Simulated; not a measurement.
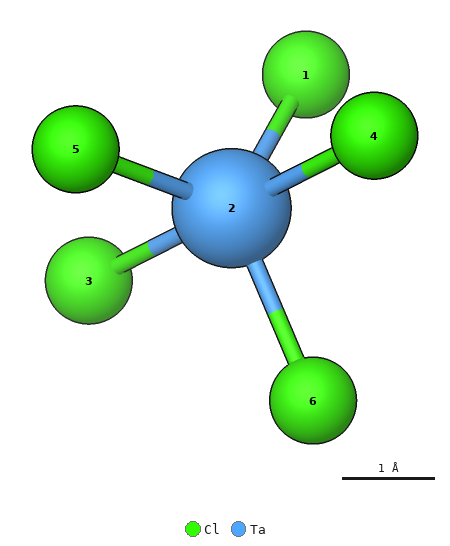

**Figure 1.** The input geometry (ball-and-stick view, seen at a tilt; atoms are numbered from 1 in the order of the input). Sticks mark near contacts. Bond lengths as drawn: Cl–Ta 2.30 to 2.35 Å.

Single-point calculation, with input and output: TaCl$_{5}$

System: TaCl$_{5}$.
Method: SVWN5/def2-SVP, RKS, core potentials def2-SVP.

The geometry was optimised with B3LYP/def2-SVP.

## The input
```yaml
crystal:
  periodic: [false, false, false]
  atoms:
    - {symbol: Cl, position_ang: [-0.958110, -1.754435, 1.143510]}
    - {symbol: Ta, position_ang: [-0.000005, -0.000015, 0.000014]}
    - {symbol: Cl, position_ang: [0.089733, -1.315143, -1.942455]}
    - {symbol: Cl, position_ang: [-0.089903, 1.315108, 1.942479]}
    - {symbol: Cl, position_ang: [2.291055, 0.228426, -0.048785]}
    - {symbol: Cl, position_ang: [-1.332770, 1.526049, -1.094753]}
basis:
  gaussian: {orbitals: def2-SVP}
magnetization: {spin_polarized: false}
hamiltonian: {xc: {name: SVWN5}}
```

Hardware: 8 threads of Arm Neoverse V1, 24 GiB of memory available, shared host.

Command:
```bash
dft run input.yaml --threads 8 --pin off --max-ram 17400MiB --events-out events.jsonl --progress --plain --runs-dir runs
```

## The program's output
```
Functional definition: SVWN5
  name "SVWN5"
  exchange = slater_x
  correlation = vwn5_c
1279 factors; their error is unknown
mean field evaluation 1: about -63948.3855 eV, gradient 2.4e1 eV
mean field evaluation 2: about -63921.6523 eV, gradient 1.1e2 eV
mean field evaluation 4: about -63949.8088 eV, gradient 4.3e0 eV
mean field evaluation 8: about -63949.8612 eV, gradient 2.5e-1 eV
mean field evaluation 16: about -63949.7791 eV, gradient 9.8e-5 eV
mean field -63949.77909385 eV, -2350.1110349819 hartree, gradient 1.4e-5 eV, S^2 0.000000; 0 other end points of the search recorded, 0 dependent functions left out
reference -63949.77915263 eV, -2350.1110371421 hartree; 49, 49 occupied and 73, 73 virtual orbitals, 1279 factors
Total energy: -63949.77915263 eV, -2350.1110371421 hartree
```

## Results in brief

```tsv
quantity	value
outcome	converged
total energy	−2350.111037 hartree
basis functions	122
SCF solution under orbital rotations	stable
wall time	0.56 s (CPU time 3.4 s)
peak memory	0.2 GiB
```
